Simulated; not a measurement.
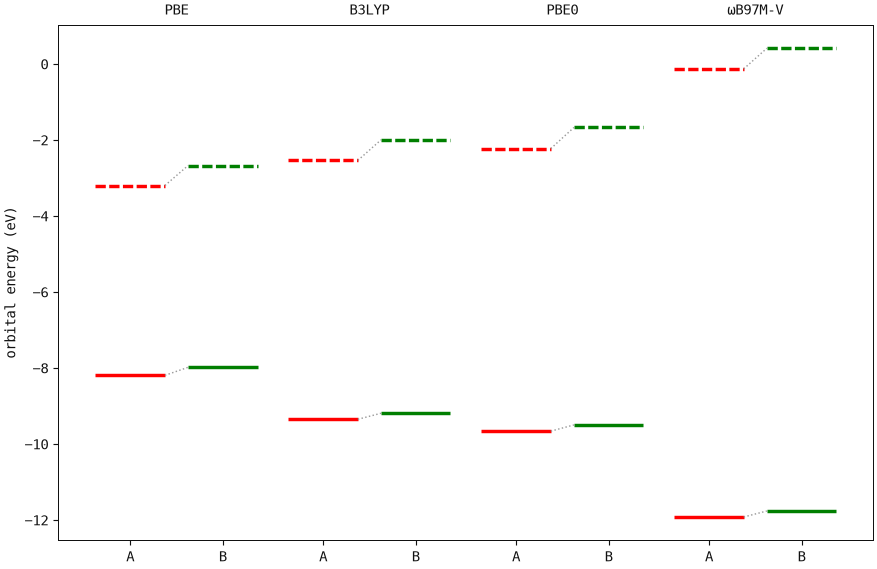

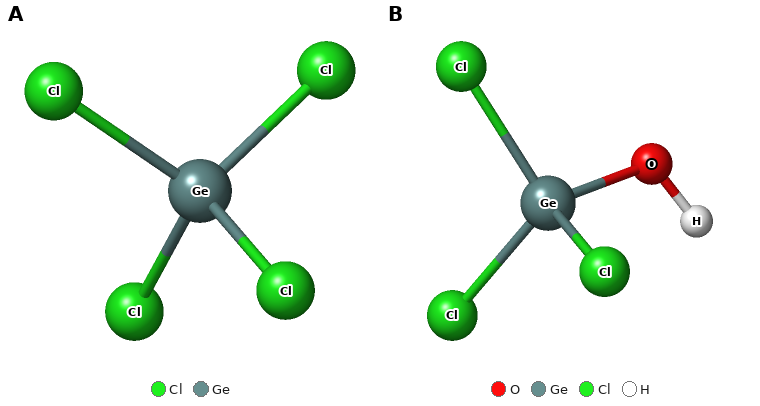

One change: A, GeCl₄ (SMILES [Cl][Ge]([Cl])([Cl])[Cl]), becomes B, GeHOCl₃ (SMILES [OH][Ge]([Cl])([Cl])[Cl]). Cl on Ge is replaced by OH. HOMO (solid) and LUMO (dashed) computed in def2-TZVPP at PBE0-D4/def2-TZVP geometries, both minima by their frequencies, gas phase. Empty levels above zero depend strongly on the basis.

**What does the change do to HOMO and LUMO?**

PBE: the HOMO rises by 0.21 eV, the LUMO rises by 0.53 eV, and the separation goes from 5.00 to 5.31 eV. B3LYP: the HOMO rises by 0.16 eV, the LUMO rises by 0.54 eV, and the separation goes from 6.81 to 7.19 eV. PBE0: the HOMO rises by 0.16 eV, the LUMO rises by 0.56 eV, and the separation goes from 7.43 to 7.83 eV. ωB97M-V: the HOMO rises by 0.16 eV, the LUMO rises by 0.54 eV, and the separation goes from 11.79 to 12.18 eV.

**Do the functionals agree on the effect?**

They agree on the direction for both levels; the HOMO shift lies between 0.16 and 0.21 eV and the LUMO shift between 0.53 and 0.56 eV, while the separations themselves differ by up to 6.9 eV between functionals.
